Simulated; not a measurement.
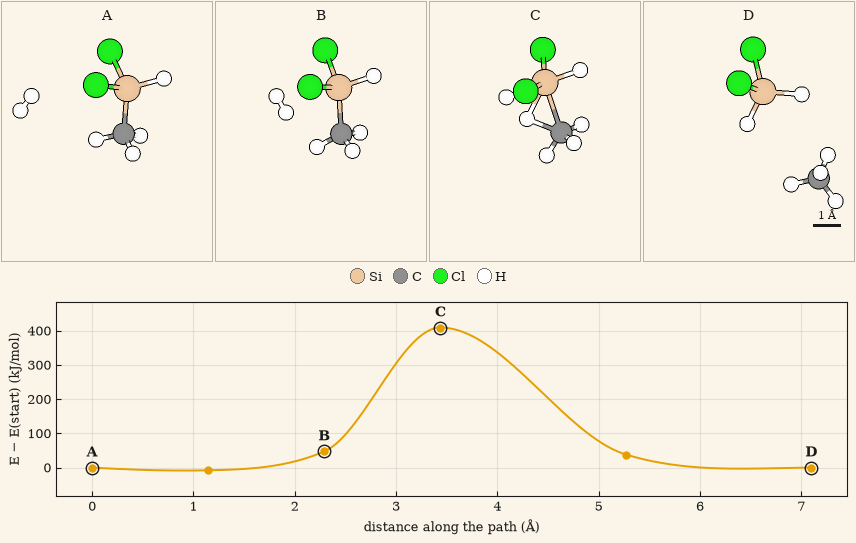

A search for the minimum-energy path of CH6Cl2Si, made up of CH4Cl2Si and H2 by the nudged elastic band. Images are numbered from 0 (start) to 5 (end). Frames A to D are images 0, 2, 3, 5. Style: ball-and-stick. Shown at a tilt.

Computed with RKS SPW92 (LDA)/STO-3G.

The input:
```yaml
crystal:
  periodic: [false, false, false]
  atoms:
    - {symbol: Si, position_ang: [0.108122, 0.899711, -0.781622]}
    - {symbol: C, position_ang: [1.225658, -0.302785, 0.064215]}
    - {symbol: Cl, position_ang: [-1.279080, -0.110545, -1.902215]}
    - {symbol: Cl, position_ang: [-0.876192, 2.033516, 0.613323]}
    - {symbol: H, position_ang: [0.814288, 1.829367, -1.687027]}
    - {symbol: H, position_ang: [-2.131005, -1.633512, 1.733294]}
    - {symbol: H, position_ang: [-2.225406, -1.071855, 1.250599]}
    - {symbol: H, position_ang: [0.650209, -0.961296, 0.717623]}
    - {symbol: H, position_ang: [1.964191, 0.230800, 0.667130]}
    - {symbol: H, position_ang: [1.749114, -0.913303, -0.675318]}
basis:
  gaussian: {orbitals: STO-3G}
hamiltonian: {xc: lda}
neb:
  images: 4
  climbing: true
  max_iterations: 60
  initial_path: linear
  final_atoms:
    - {symbol: Si, position_ang: [-1.373849, 1.123167, -0.738855]}
    - {symbol: C, position_ang: [1.475622, -1.204814, 0.792012]}
    - {symbol: Cl, position_ang: [-2.421753, 0.724131, -2.444168]}
    - {symbol: Cl, position_ang: [-2.020385, 2.873951, 0.087056]}
    - {symbol: H, position_ang: [0.050872, 1.271413, -1.090485]}
    - {symbol: H, position_ang: [0.544669, -1.552936, 1.238711]}
    - {symbol: H, position_ang: [-1.618747, 0.034143, 0.225056]}
    - {symbol: H, position_ang: [2.304016, -1.803023, 1.170051]}
    - {symbol: H, position_ang: [1.637561, -0.158911, 1.052403]}
    - {symbol: H, position_ang: [1.421896, -1.307022, -0.291781]}
```

Launched with:
```bash
dft run in.yaml --threads 4 --pin off --events-out ev --progress --plain --max-ram 9574MiB
```

Q: Describe the mechanism and the energy profile.

A: Breaking: H–H (0.75 → 2.87 Å), C–Si (1.85 → 3.99 Å). Forming: C–H (3.98 → 1.09 Å), H–Si (3.67 → 1.47 Å). The two ends have nearly the same energy, and the highest point, image 3, lies 409.5 kJ/mol above the start. Image 1 lies below both ends, at −7.9 kJ/mol, so an end isn't at the bottom of its valley. The band converged in 28 iterations. The largest component of the band force went from 14 to 0.04 eV/Å. The climbing image converged on the top of the path. The largest force component is 1.22 eV/Å at the start and 1.21 eV/Å at the end; unless such forces sit on atoms held in place, that end is no minimum, and the barrier measured from it can be far off.

Limits of the set-up: the start holds two separate molecules, 2.9 Å apart at their closest, whose relative position is a soft coordinate and is computed without a dispersion correction; STO-3G is a minimal basis, so the numbers are rough.

The run behind this (10 atoms in its input) took 25 s of wall time on 4 threads of AMD EPYC 9R45. The host was shared with other jobs. The program was a development build.
